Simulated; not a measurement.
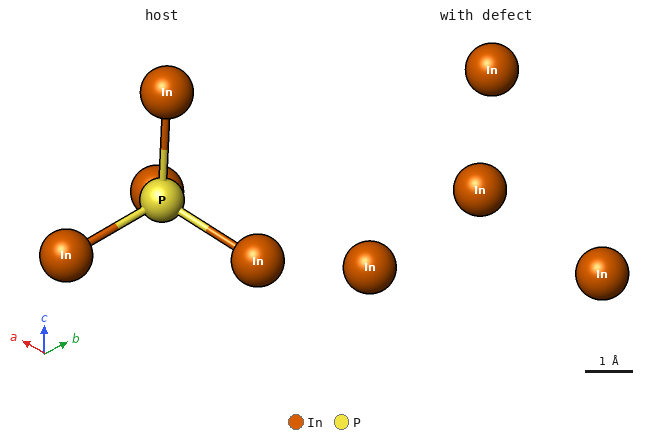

Left: perfect InP. Right: the same region with one point defect, after relaxing the atoms in a supercell of 64 sites. The picture is a ball-and-stick view of the atoms within 3.8 Å of one point, seen from a free direction.

Computed with DFT, PBEsol, PAW, plane waves. Set-up: plane-wave cutoff 420 eV; k-point mesh 1 × 1 × 1; mesh shifted by (0.25, 0.25, 0.25); no spin polarisation. Fermi-Dirac smearing of 0.01 eV. A uniform background neutralises the charged cell. The axes drawn are those of the host's conventional cell.

### What kind of defect was made?

A phosphorus atom is taken out (a vacancy).

The charge state of the cell is +3.

### How does the lattice respond?

Around the empty P site the host had 4 In at 2.55 Å; after relaxation the nearest atoms are 4 In at 3.09 to 3.10 Å. Of the host's atoms, an indium atom moves furthest from its site, by 0.55 Å.

Limits of the set-up: the cell is charged, on a uniform background, and energies carry no finite-size correction.

Time and hardware: the PBEsol relaxation behind this (63 atoms in its input) took 6.5 s of wall time on one NVIDIA GB200 GPU, with 8 threads of Arm Neoverse V2. The machine was shared, so the time is rough. The program was a development build.
